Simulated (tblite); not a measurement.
# Molecular dynamics, with input and output: C₅H₉BF₂ (part 1 of 3)

System: C₅H₉BF₂.
Method: GFN2-xTB Langevin dynamics, gas phase (tblite 0.8.0).

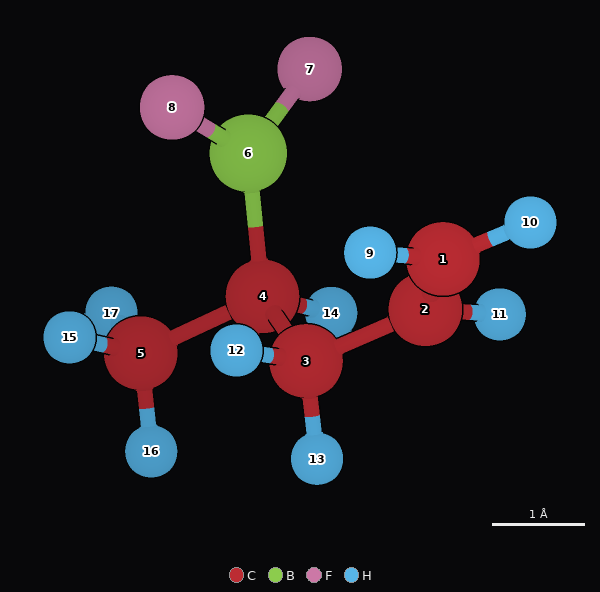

Fig. 1: The structure as given in the input (ball-and-stick view, seen at a tilt; atoms are numbered from 1 in the order of the input). Bond lengths as drawn: B–C 1.59 Å, B–F 1.32 Å, C–C 1.32 to 1.55 Å and C–H 1.08 to 1.09 Å.

Results in brief:

```tsv
quantity	value
outcome	finished
mean temperature over the second half	339 K
trajectory	41 frames kept, 1000 fs
hardware	1 CPU thread, shared host
wall time	33 s
peak memory	0.18 GiB
```

The input:
```
{"job": {"kind": "md", "xc": "GFN2-xTB", "basis": "xTB", "temperature": 300, "steps": 2000, "every": 50}, "charge": 0, "multiplicity": 1}
C      2.496334     0.930821     0.491649
C      1.643137     0.226701    -0.227524
C      0.588980    -0.668968     0.342668
C     -0.820241    -0.237276    -0.124532
C     -1.871946    -1.190599     0.465992
B     -1.106169     1.265674     0.307756
F     -1.371565     2.233979    -0.546267
F     -1.115989     1.655962     1.565623
H      2.492098     0.895468     1.568704
H      3.238047     1.566818     0.039460
H      1.665247     0.280178    -1.308587
H      0.632447    -0.647424     1.432626
H      0.766507    -1.696299     0.011313
H     -0.854571    -0.324487    -1.215124
H     -1.878077    -1.121193     1.550923
H     -1.646518    -2.216941     0.185379
H     -2.864721    -0.940386     0.099493
```

The first line tells a small driver script what to run in tblite; the rest is the geometry in Å.

Launch command:
```bash
OMP_NUM_THREADS=1 python <driver script> task.json out
```

What the program printed:
```
t/fs     T/K      E/eV
    0.0   259.0   -709.07245
   25.0   161.6   -708.49306
   50.0   258.2   -708.69171
   75.0   217.2   -708.63334
  100.0   196.8   -708.40852
  125.0   274.6   -708.60933
  150.0   204.2   -708.58102
  175.0   317.7   -708.69731
  200.0   275.1   -708.53416
  225.0   337.3   -708.47650
  250.0   297.9   -708.43345
  275.0   369.2   -708.55275
  300.0   352.2   -708.47291
  325.0   353.0   -708.43450
  350.0   267.0   -708.29869
  375.0   300.5   -708.50839
  400.0   248.3   -708.44884
  425.0   377.0   -708.62557
  450.0   217.6   -708.38378
  475.0   371.9   -708.45925
  500.0   258.2   -708.38192
  525.0   344.2   -708.36790
  550.0   347.9   -708.34971
  575.0   419.5   -708.53643
  600.0   338.6   -708.39207
  625.0   307.8   -708.34435
  650.0   434.4   -708.60968
  675.0   463.5   -708.50909
  700.0   296.2   -708.16054
  725.0   278.9   -708.12339
  750.0   418.4   -708.52174
  775.0   317.1   -708.38869
  800.0   270.7   -708.28098
  825.0   360.6   -708.44943
  850.0   304.9   -708.40259
  875.0   354.2   -708.53425
  900.0   328.8   -708.45264
  925.0   350.1   -708.56647
  950.0   297.7   -708.43780
  975.0   282.1   -708.35639
 1000.0   335.9   -708.43293
```

Trajectory as extended XYZ (Å, eV, eV/Å), 41 frames, from step=0 to step=40:
```
17
Properties=species:S:1:pos:R:3:forces:R:3 step=0 time_fs=0.0 energy=-709.07245 temperature=259.0
C     2.4963    0.9308    0.4916   -0.0005  -0.0040   0.0023
C     1.6431    0.2267   -0.2275    0.0005   0.0027  -0.0027
C     0.5890   -0.6690    0.3427    0.0019   0.0015   0.0006
C    -0.8202   -0.2373   -0.1245   -0.0012  -0.0027   0.0015
C    -1.8719   -1.1906    0.4660   -0.0001  -0.0020  -0.0003
B    -1.1062    1.2657    0.3078    0.0047   0.0067   0.0017
F    -1.3716    2.2340   -0.5463    0.0047  -0.0048  -0.0007
F    -1.1160    1.6560    1.5656    0.0047  -0.0010   0.0008
H     2.4921    0.8955    1.5687   -0.0053   0.0035   0.0031
H     3.2380    1.5668    0.0395   -0.0056  -0.0007  -0.0031
H     1.6652    0.2802   -1.3086    0.0049  -0.0003  -0.0026
H     0.6324   -0.6474    1.4326    0.0012   0.0056   0.0019
H     0.7665   -1.6963    0.0113   -0.0077   0.0018  -0.0024
H    -0.8546   -0.3245   -1.2151   -0.0009   0.0022   0.0003
H    -1.8781   -1.1212    1.5509   -0.0026   0.0000   0.0050
H    -1.6465   -2.2169    0.1854   -0.0032  -0.0051  -0.0062
H    -2.8647   -0.9404    0.0995    0.0045  -0.0035   0.0007
17
Properties=species:S:1:pos:R:3:forces:R:3 step=1 time_fs=25.0 energy=-708.49306 temperature=161.6
C     2.5243    0.9091    0.5581   -1.5020  -1.1389  -2.6893
C     1.6288    0.2716   -0.2250    0.2479   0.1983   1.3927
C     0.5319   -0.6547    0.3864    0.6747   0.7338  -1.7458
C    -0.8511   -0.2237   -0.1671    0.2638  -0.0311   0.4828
C    -1.9869   -1.1308    0.3636   -0.5434   2.3865   2.4555
B    -1.1148    1.2420    0.3492    0.1827  -0.8384  -0.2647
F    -1.4204    2.1334   -0.5466   -0.2872   1.2070   0.0325
F    -1.0773    1.5429    1.6274   -0.1190   0.4498  -0.1409
H     2.5205    0.7453    1.5709    0.1403  -0.1085   1.9676
H     3.2784    1.5004    0.1076    0.4308   0.4683  -0.0607
H     1.6750    0.4743   -1.3024   -0.3867  -0.4775   0.5297
H     0.5108   -0.5836    1.4461    0.2098   0.2670   0.8860
H     0.7541   -1.6899    0.1432    0.0123  -0.1720  -0.2879
H    -0.7933   -0.2856   -1.2632   -0.2584   0.0495   0.2510
H    -1.8634   -1.2829    1.4970   -0.0808   0.0625  -1.6616
H    -1.8882   -1.9933   -0.1630   -0.1931  -2.6470  -1.0125
H    -3.0194   -0.6847    0.2447    1.2084  -0.4092  -0.1343
17
Properties=species:S:1:pos:R:3:forces:R:3 step=2 time_fs=50.0 energy=-708.69171 temperature=258.2
C     2.4588    0.8715    0.5605    0.8152   0.7026   1.4406
C     1.5109    0.3181   -0.1438   -1.1287  -1.4243   0.5760
C     0.4268   -0.6527    0.3999    0.9365   1.2567  -0.2029
C    -0.9340   -0.2702   -0.1969    0.7833   0.8304   0.4172
C    -2.0864   -1.1517    0.2448   -0.1760  -0.0951   0.0019
B    -1.2144    1.1885    0.3611    0.2922  -0.1436  -0.6139
F    -1.5744    2.1492   -0.4501   -0.2664   0.6592  -0.0590
F    -1.0239    1.5321    1.6096   -0.1485   0.1333   0.2011
H     2.5101    0.8557    1.6799    0.0313  -0.1008  -1.3205
H     3.2221    1.4262    0.0177   -0.1237   0.0360   0.5373
H     1.5796    0.4636   -1.1989   -0.3867  -0.2361  -0.5770
H     0.4181   -0.5912    1.4981    0.0603  -0.2429  -0.4051
H     0.6907   -1.6246    0.0325    0.2257  -0.7118   0.1561
H    -0.7304   -0.2924   -1.2774   -0.7574   0.0317   0.1239
H    -2.1220   -1.2527    1.3285    0.3308  -0.2547  -0.0643
H    -2.0219   -2.1024   -0.2592   -0.1459  -0.3930   0.1498
H    -3.0157   -0.6611   -0.0053   -0.3420  -0.0476  -0.3612
17
Properties=species:S:1:pos:R:3:forces:R:3 step=3 time_fs=75.0 energy=-708.63334 temperature=217.2
C     2.3465    0.8312    0.6258    2.0102   1.4866   2.3266
C     1.4420    0.2289   -0.0643   -1.6442  -0.3226  -1.6923
C     0.3694   -0.7081    0.4215    0.2457   1.0789   0.7356
C    -1.0065   -0.2593   -0.1704    0.7647  -0.2980   0.4710
C    -2.1272   -1.2883    0.1468    1.6230  -0.1989  -1.2679
B    -1.2303    1.2359    0.3524   -0.3708  -0.4695  -0.3997
F    -1.6808    2.2250   -0.4124    0.2320  -0.2402   0.4934
F    -0.9522    1.5122    1.6031   -0.1236   0.5146   0.0827
H     2.4562    0.6316    1.7340   -0.0221   0.3414  -1.3943
H     3.0197    1.6192    0.2007   -0.6161  -1.0675   0.4870
H     1.3505    0.4855   -1.1224    0.0524  -0.1790   0.0804
H     0.4012   -0.6439    1.5409   -0.3285  -0.4599  -0.9170
H     0.6297   -1.6733    0.0481   -0.0721  -0.9032   0.0593
H    -0.8527   -0.2429   -1.2508   -0.2359  -0.0543  -0.1415
H    -2.3401   -1.3437    1.1689    0.2089  -0.3499   1.5902
H    -1.8476   -2.2931   -0.2820   -0.4883   1.1036   0.4920
H    -2.9998   -0.8769   -0.2683   -1.2352   0.0181  -1.0056
17
Properties=species:S:1:pos:R:3:forces:R:3 step=4 time_fs=100.0 energy=-708.40852 temperature=196.8
C     2.3035    0.7627    0.6838   -3.3513  -2.4141  -0.3930
C     1.3393    0.1474   -0.0396    2.9222   2.1594  -1.0083
C     0.2960   -0.7831    0.3630   -0.8917   1.5897   1.2142
C    -1.1001   -0.2798   -0.1996    1.6613  -0.6141   0.1998
C    -2.0892   -1.3888    0.1328   -0.7091   0.3667  -0.5373
B    -1.3175    1.1870    0.3480   -0.2345   0.2465   0.0398
F    -1.7374    2.2701   -0.2728   -0.3034  -0.2123  -0.8992
F    -0.9675    1.5508    1.5430    0.4017  -0.1741   1.3801
H     2.2177    0.5909    1.7074    0.2107  -0.0748   1.6784
H     3.1180    1.2909    0.3782    1.4245   1.2757  -1.1168
H     1.4032    0.3309   -1.1160   -0.1423  -0.1754   0.0139
H     0.2751   -0.7622    1.4656   -0.2191  -0.4626  -0.2897
H     0.6125   -1.7221   -0.0189   -0.3389  -1.0354  -0.2499
H    -0.9260   -0.1492   -1.2594   -0.3031  -0.3883  -0.6210
H    -2.3102   -1.2977    1.1749   -0.1159  -0.2503   0.7419
H    -1.6688   -2.3977   -0.0584   -0.5103   0.7885  -0.1783
H    -3.0415   -1.1702   -0.3881    0.4991  -0.6251   0.0255
17
Properties=species:S:1:pos:R:3:forces:R:3 step=5 time_fs=125.0 energy=-708.60933 temperature=274.6
C     2.2820    0.6470    0.7533    0.7689   0.4908   1.4974
C     1.4362    0.0273   -0.0277    0.0352   0.6992  -0.7278
C     0.2925   -0.8541    0.3235    0.2461   0.3209   0.4163
C    -1.0965   -0.2850   -0.1623    1.0589  -0.2449  -0.4922
C    -2.1536   -1.3788    0.0854   -0.3400   0.0723   0.7863
B    -1.3493    1.2130    0.4100    0.1030   0.1163   0.4588
F    -1.8313    2.2418   -0.2909    0.2304  -0.7968   0.2309
F    -1.0205    1.5830    1.6540   -0.2154  -0.3464  -0.7173
H     2.3002    0.4454    1.8138   -0.2187   0.0870   0.2072
H     3.0315    1.4019    0.4859   -0.4254  -0.7068  -0.3769
H     1.5877    0.2439   -1.0521   -0.3299   0.0476  -1.2166
H     0.2680   -0.8457    1.3957   -0.1145  -0.4982   0.7575
H     0.5856   -1.8564   -0.0488   -0.8648   0.3601   0.0419
H    -0.9360   -0.1921   -1.2373   -0.4083   0.0970  -0.3357
H    -2.3932   -1.3913    1.1843    0.2246  -0.2316  -1.0248
H    -1.7015   -2.3454   -0.2171   -0.5624   0.5541   0.2416
H    -3.1126   -1.2150   -0.4530    0.8123  -0.0207   0.2533
17
Properties=species:S:1:pos:R:3:forces:R:3 step=6 time_fs=150.0 energy=-708.58102 temperature=204.2
C     2.3282    0.5444    0.7523    1.5528   0.8267   2.6865
C     1.4842    0.0036   -0.0604   -0.1146   0.2939  -1.2210
C     0.3132   -0.7895    0.3540    0.9531  -1.9811  -0.7848
C    -0.9817   -0.2303   -0.1231   -1.0229   0.4297  -1.0854
C    -2.1735   -1.1834    0.1008    0.5083  -1.0579  -0.4665
B    -1.3585    1.1913    0.4880    0.8750   0.3244   0.1715
F    -1.9049    2.0966   -0.3009   -0.1394   0.1574   0.4804
F    -1.0323    1.5927    1.7353   -0.5468  -0.3297  -1.2154
H     2.2401    0.4153    1.8577    0.0146   0.2014  -0.9938
H     3.1918    1.1329    0.4509   -0.2868  -0.2448  -0.0256
H     1.7185    0.1650   -1.1093   -0.6305  -0.2617  -0.1395
H     0.3260   -0.9686    1.4094    0.0351  -0.0496   0.6436
H     0.4728   -1.7678   -0.1935   -0.3245   0.4019   0.7423
H    -0.8419   -0.2694   -1.2517   -0.5231   0.8497   1.0060
H    -2.4804   -1.4153    1.1222    0.3094   0.4123  -0.0900
H    -1.8202   -2.1085   -0.3650   -0.3376  -0.3071   0.2564
H    -3.0279   -0.8776   -0.4788   -0.3219   0.3346   0.0353
17
Properties=species:S:1:pos:R:3:forces:R:3 step=7 time_fs=175.0 energy=-708.69731 temperature=317.7
C     2.4174    0.5312    0.7797   -0.8736  -0.7580  -0.2378
C     1.5194    0.0047   -0.0517    0.8905   0.5220  -0.1824
C     0.3109   -0.8252    0.3526    0.7427   0.9547  -0.3793
C    -0.9425   -0.1531   -0.2455    0.7590  -1.0638   0.5333
C    -2.1346   -1.0262    0.1545    0.0076  -0.6126  -0.6184
B    -1.2629    1.2081    0.4177   -0.7091   0.7532   0.1418
F    -2.0723    2.0106   -0.2393   -0.1981   0.5970  -0.2731
F    -1.1377    1.5856    1.6767    0.3735  -0.2974  -0.1203
H     2.3150    0.4108    1.8297   -0.0133  -0.1342   0.6482
H     3.3050    1.0246    0.4673    0.2003   0.3924  -0.3201
H     1.7177    0.2647   -1.1174   -0.6559  -0.7312   0.6635
H     0.1881   -0.8196    1.4453    0.3450  -0.1627  -0.3071
H     0.4505   -1.8462   -0.0211   -0.1509   0.1540   0.0949
H    -0.8408   -0.1538   -1.3260   -0.1411   0.2832  -0.1506
H    -2.0162   -1.3598    1.1603   -0.3080   0.2902   0.9258
H    -2.1027   -1.9412   -0.4030    0.0567  -0.5643  -0.6445
H    -3.0921   -0.5864   -0.0528   -0.3252   0.3774   0.2261
17
Properties=species:S:1:pos:R:3:forces:R:3 step=8 time_fs=200.0 energy=-708.53416 temperature=275.1
C     2.4539    0.5586    0.7728   -0.8385  -0.3425   0.4955
C     1.6020    0.0412   -0.1112    0.9115   0.5833   1.7151
C     0.4324   -0.7745    0.2907   -1.0501  -0.2919  -0.4294
C    -0.9067   -0.0981   -0.2253    0.5253  -2.0427   0.7238
C    -2.0921   -1.0184    0.2627    0.2095   0.5255   0.5842
B    -1.3804    1.2485    0.3428   -0.9214   0.9634  -0.1373
F    -2.2943    2.0421   -0.2626    0.8501  -0.5553   0.2710
F    -1.1979    1.5516    1.5920    0.1646   0.4914   0.7999
H     2.3102    0.4026    1.8405    0.0434  -0.0758  -0.2775
H     3.2710    1.2004    0.5413    0.3055   0.1238  -0.3613
H     1.7862    0.2874   -1.1181   -0.2068  -0.1208  -1.1302
H     0.3504   -0.8989    1.3945    0.3436   0.0885  -0.7727
H     0.4996   -1.7869   -0.2080   -0.1398   0.8650   0.5869
H    -0.8077   -0.0623   -1.2723   -0.2301  -0.1797  -1.4801
H    -1.7452   -1.4124    1.2245   -0.5107   0.3249   0.0776
H    -2.3811   -1.8992   -0.2863    0.3355   0.0693  -0.8200
H    -2.9903   -0.3935    0.3817    0.2084  -0.4263   0.1545
17
Properties=species:S:1:pos:R:3:forces:R:3 step=9 time_fs=225.0 energy=-708.47650 temperature=337.3
C     2.5012    0.5629    0.7800    1.1422   0.6008   2.0620
C     1.6801    0.1218   -0.1237   -0.4487   0.2269  -0.7824
C     0.4661   -0.6384    0.1915   -1.5692  -0.2313  -0.1307
C    -0.9599   -0.1094   -0.1994    0.2822  -1.0300  -0.3574
C    -2.0105   -1.0562    0.4227   -1.3585  -0.1708   0.8006
B    -1.5210    1.2324    0.3416   -0.7563   1.8346  -0.1806
F    -2.4540    2.0316   -0.3293    1.5718  -1.3612   1.1337
F    -1.2582    1.6226    1.5773   -0.2944   0.1667  -0.4199
H     2.3635    0.4975    1.8855   -0.1385  -0.1356  -1.1397
H     3.4325    1.0281    0.5112    0.0852   0.1650  -0.0716
H     1.9420    0.2763   -1.1599   -0.1872  -0.1045  -0.1881
H     0.3733   -0.7781    1.2606    0.3997  -0.1475   0.3411
H     0.5712   -1.6070   -0.3003   -0.1071  -0.1938   0.0907
H    -1.1567   -0.2135   -1.2546    0.3867   0.1670  -0.6492
H    -1.8054   -1.2945    1.4792   -0.0330   0.4829  -0.2705
H    -2.1631   -2.0447   -0.0280    0.3825   0.4629  -0.4337
H    -2.9957   -0.5155    0.3665    0.6425  -0.7322   0.1957
17
Properties=species:S:1:pos:R:3:forces:R:3 step=10 time_fs=250.0 energy=-708.43345 temperature=297.9
C     2.5818    0.5782    0.7170    1.1131   0.5064   0.4771
C     1.6285    0.2755   -0.1044   -1.3349  -0.4024  -2.6217
C     0.4179   -0.5571    0.2486   -0.3356   0.6953  -0.2395
C    -1.0376   -0.1261   -0.2134    1.4450  -1.6640  -0.5617
C    -1.9806   -1.1130    0.4774   -0.4705  -1.2861   1.1221
B    -1.4705    1.2314    0.3217   -2.1003   2.1247   0.2966
F    -2.4853    1.9022   -0.2822    0.7311  -0.3929  -0.0569
F    -1.3298    1.7704    1.5277    0.6603  -0.5163  -0.3012
H     2.5179    0.2664    1.7211   -0.0684  -0.0367   1.0544
H     3.4777    1.1241    0.4630   -0.1155  -0.1047  -0.1940
H     1.7577    0.4479   -1.2055   -0.2982   0.1760   1.0221
H     0.3244   -0.5627    1.3269    0.2304  -0.2665   0.3410
H     0.6685   -1.5437   -0.1235   -0.3283  -0.3639  -0.0292
H    -1.2743   -0.3312   -1.2672    0.7780   0.5720  -0.0262
H    -2.1601   -0.8008    1.5029   -0.1002   0.0249   0.2181
H    -1.5190   -2.1251    0.5733   -0.2815   0.6790  -0.3811
H    -2.9707   -1.2375    0.0179    0.4755   0.2553  -0.1197
17
Properties=species:S:1:pos:R:3:forces:R:3 step=11 time_fs=275.0 energy=-708.55275 temperature=369.2
C     2.5973    0.6360    0.5463   -0.1237  -0.2344  -1.1110
C     1.4927    0.4174   -0.1857    1.4096  -0.5558   2.4140
C     0.4657   -0.5004    0.4151   -0.9585   1.2831   0.1487
C    -0.9643   -0.1170   -0.0675   -0.2467  -2.1737  -0.6540
C    -1.9677   -1.2265    0.4589   -0.0234   1.1003   0.7599
B    -1.6201    1.2099    0.3772   -0.3572   1.5441  -0.2884
F    -2.5898    1.8488   -0.3483    1.1222  -0.7674   1.0499
F    -1.2528    1.8151    1.5012   -0.4829  -0.0501  -0.4496
H     2.7415    0.0617    1.4628    0.0228   0.5870  -0.2601
H     3.4387    1.2324    0.1700   -0.5344  -0.2952   0.3629
H     1.3366    0.8371   -1.1325   -0.2600   0.4756  -0.8937
H     0.5157   -0.4431    1.5188   -0.0498   0.0304  -0.4824
H     0.6677   -1.5136    0.1335    0.0849  -0.6265  -0.3005
H    -0.9867   -0.2545   -1.1543    0.1885   0.2725  -0.0488
H    -2.4977   -0.7695    1.2849   -0.3525  -0.0079   0.4208
H    -1.4278   -2.0367    0.9020    0.2771  -0.5829  -0.1771
H    -2.7411   -1.5641   -0.2134    0.2841   0.0010  -0.4907
17
Properties=species:S:1:pos:R:3:forces:R:3 step=12 time_fs=300.0 energy=-708.47291 temperature=352.2
C     2.6761    0.6996    0.3529   -1.2120  -0.2781   2.0622
C     1.4196    0.5210   -0.0372   -0.5141  -0.3210  -0.3858
C     0.3768   -0.4407    0.4918    0.7310  -1.1867   0.9591
C    -1.0291   -0.1897   -0.0124   -1.4979  -1.5112  -1.1769
C    -2.0888   -1.3727    0.4352    0.3721   2.4262   0.2733
B    -1.5977    1.2244    0.3541   -0.7392  -0.0514   0.2766
F    -2.6199    1.7932   -0.2956    0.6666  -0.1242   0.3947
F    -1.2175    1.8212    1.4675   -0.1589   0.3121  -0.2366
H     3.0519    0.4023    1.3695   -0.3184  -0.1054  -1.4412
H     3.1950    1.4534   -0.1460    1.0996   0.6829  -0.5279
H     1.0884    1.0526   -0.9441    0.1765  -0.3724   0.3287
H     0.3618   -0.4840    1.6123    0.1364   0.3612  -0.7310
H     0.6660   -1.4902    0.2041   -0.0528   0.7817   0.0125
H    -1.0540   -0.3135   -1.1271    0.3082   0.1777   0.6255
H    -2.5996   -1.0803    1.3619    0.4388  -0.0955   0.0221
H    -1.5663   -2.2891    0.5962    0.1511  -0.4117  -0.2231
H    -2.9015   -1.4157   -0.2856    0.4129  -0.2842  -0.2322
```

Hardware used: one thread of Intel Xeon at 2.5 GHz. The machine was shared with other jobs.
